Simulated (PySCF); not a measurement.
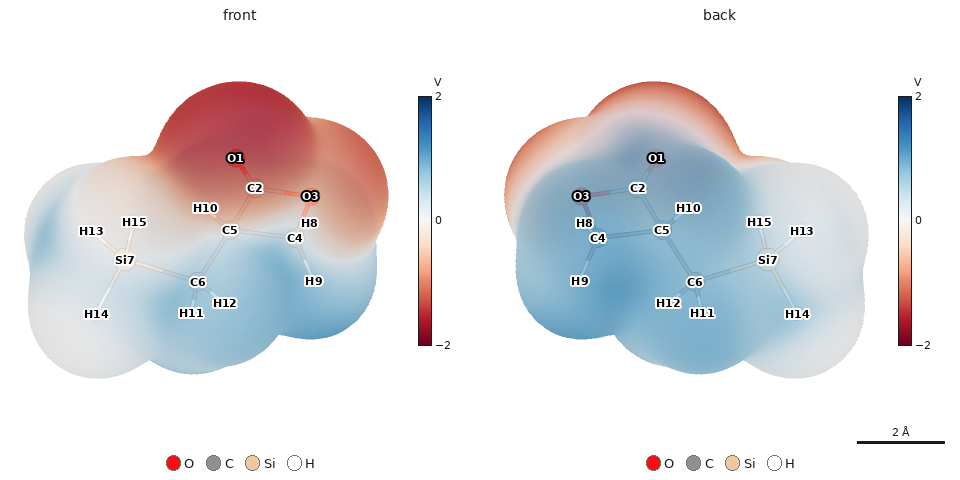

Figure. C$_{4}$H$_{8}$O$_{2}$Si (SMILES O=C1OC[C@H]1C[SiH3]). The electrostatic potential painted on the density surface at 0.001 e/bohr³, seen from the front and from behind; the colour scale runs from red (negative) to blue (positive).

Geometry: GFN2-xTB.

All numbers below come from PBE0/pcSseg-1, SCF density, gas phase, non-relativistic (PySCF 2.14.0).

```yaml
atoms:
  - { symbol: O, position_ang: [0.8905, 1.5223, -1.5151] }
  - { symbol: C, position_ang: [1.2176, 0.7376, -0.6843] }
  - { symbol: O, position_ang: [2.3860, 0.6468, -0.0006] }
  - { symbol: C, position_ang: [1.9215, -0.4760, 0.7715] }
  - { symbol: C, position_ang: [0.5761, -0.4448, 0.0188] }
  - { symbol: C, position_ang: [-0.6807, -0.1340, 0.8081] }
  - { symbol: Si, position_ang: [-2.1624, 0.2731, -0.3302] }
  - { symbol: H, position_ang: [2.5554, -1.3492, 0.6143] }
  - { symbol: H, position_ang: [1.8743, -0.2256, 1.8322] }
  - { symbol: H, position_ang: [0.4218, -1.2988, -0.6423] }
  - { symbol: H, position_ang: [-0.9161, -0.9916, 1.4417] }
  - { symbol: H, position_ang: [-0.4860, 0.7082, 1.4746] }
  - { symbol: H, position_ang: [-2.3648, -0.8818, -1.2093] }
  - { symbol: H, position_ang: [-3.3248, 0.4340, 0.5469] }
  - { symbol: H, position_ang: [-1.9128, 1.4879, -1.0908] }
```

Where is the surface potential most negative and most positive?

The most negative region (about −1.6 V) lies over O1, the most positive (about +1.1 V) over C4 and H8. O1 is a likely acceptor of a hydrogen bond.

How polar is the molecule by this calculation?

Its dipole moment is 4.11 D.

The PBE0/pcSseg-1 NMR shielding run behind this (15 atoms in its input) needed 19 s on one thread of AMD EPYC 9R14, with a peak memory of 0.74 GiB. The host was shared with other jobs.
